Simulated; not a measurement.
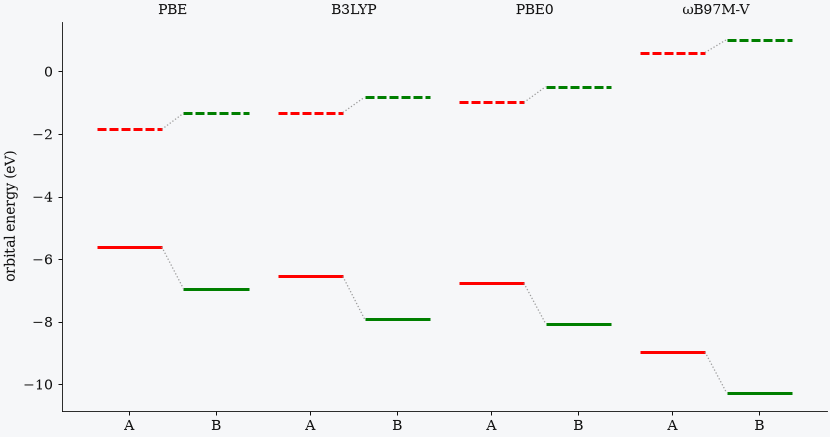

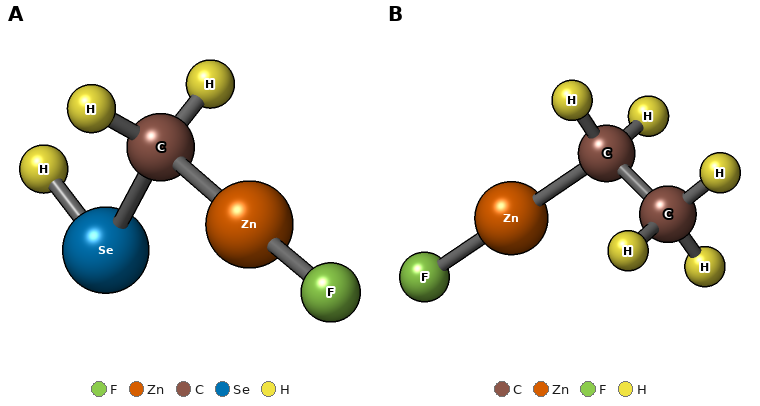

One change: A, CH₃FSeZn (SMILES [F][Zn][CH2][SeH]), becomes B, C₂H₅FZn (SMILES C[CH2][Zn][F]). SeH on C is replaced by CH₃. HOMO (solid) and LUMO (dashed) computed in def2-TZVPP at PBE0-D4/def2-TZVP geometries, both minima by their frequencies, gas phase. Empty levels above zero depend strongly on the basis.

> What does the change do to HOMO and LUMO?

PBE: the HOMO falls by 1.34 eV, the LUMO rises by 0.52 eV, and the separation goes from 3.76 to 5.61 eV. B3LYP: the HOMO falls by 1.36 eV, the LUMO rises by 0.49 eV, and the separation goes from 5.24 to 7.09 eV. PBE0: the HOMO falls by 1.29 eV, the LUMO rises by 0.51 eV, and the separation goes from 5.78 to 7.57 eV. ωB97M-V: the HOMO falls by 1.31 eV, the LUMO rises by 0.42 eV, and the separation goes from 9.57 to 11.30 eV.

> Do the functionals agree on the effect?

They agree on the direction for both levels; the HOMO shift lies between −1.36 and −1.29 eV and the LUMO shift between 0.42 and 0.52 eV, while the separations themselves differ by up to 5.8 eV between functionals.

Caveats: one conformer of each flexible molecule.
